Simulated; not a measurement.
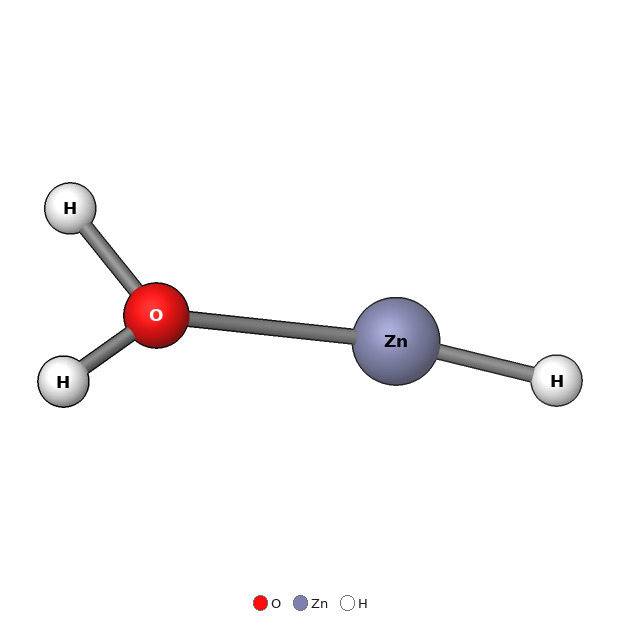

State: charge +1, singlet. Geometry: atoms displaced at random (about 0.13 Å) from a stationary point of GFN2-xTB. Properties computed with RKS PBE0-D4/def2-TZVPP.

What does the calculation give?

The species is H3OZn(+) (`[OH2+][ZnH]`).
- HOMO energy (Kohn–Sham orbital): −15.24 eV
- LUMO energy (Kohn–Sham orbital): −7.01 eV
- HOMO–LUMO gap: 8.24 eV

Timing: the PBE0-D4/def2-TZVPP run behind this (5 atoms in its input) took 1.1 s (wall time) on 4 threads (processor not recorded). The program was a development build.
